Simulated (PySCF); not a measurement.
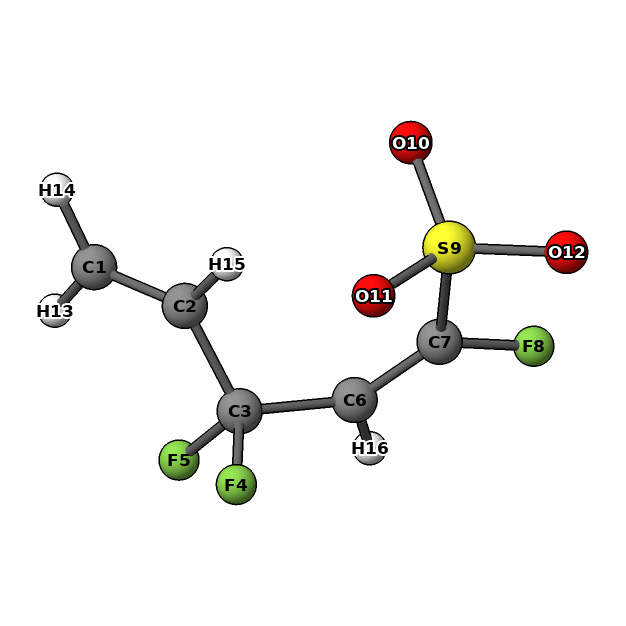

The questions are on ESP-fitted charges. The species has charge −1 and is a spin singlet. The computed structure is the end point of a PBE0-D3(BJ)/def2-SVP optimisation. No frequency run is at hand to confirm it as a minimum. Properties computed with PBE0/pcSseg-1 in dichloromethane (IEF-PCM) (PySCF 2.14.0).

Give the ESP-fitted charges atom by atom.

```json
{"atom": "C1", "value (e)": "−0.43"}
{"atom": "C2", "value (e)": "−0.21"}
{"atom": "C3", "value (e)": "0.59"}
{"atom": "F4", "value (e)": "−0.25"}
{"atom": "F5", "value (e)": "−0.25"}
{"atom": "C6", "value (e)": "−0.42"}
{"atom": "C7", "value (e)": "0.12"}
{"atom": "F8", "value (e)": "−0.15"}
{"atom": "S9", "value (e)": "1.14"}
{"atom": "O10", "value (e)": "−0.65"}
{"atom": "O11", "value (e)": "−0.65"}
{"atom": "O12", "value (e)": "−0.65"}
{"atom": "H13", "value (e)": "0.20"}
{"atom": "H14", "value (e)": "0.20"}
{"atom": "H15", "value (e)": "0.19"}
{"atom": "H16", "value (e)": "0.22"}
```

Run time: the PBE0/pcSseg-1 NMR shielding run behind this (16 atoms in its input) took 2.1 min of wall time on one thread (processor not recorded).
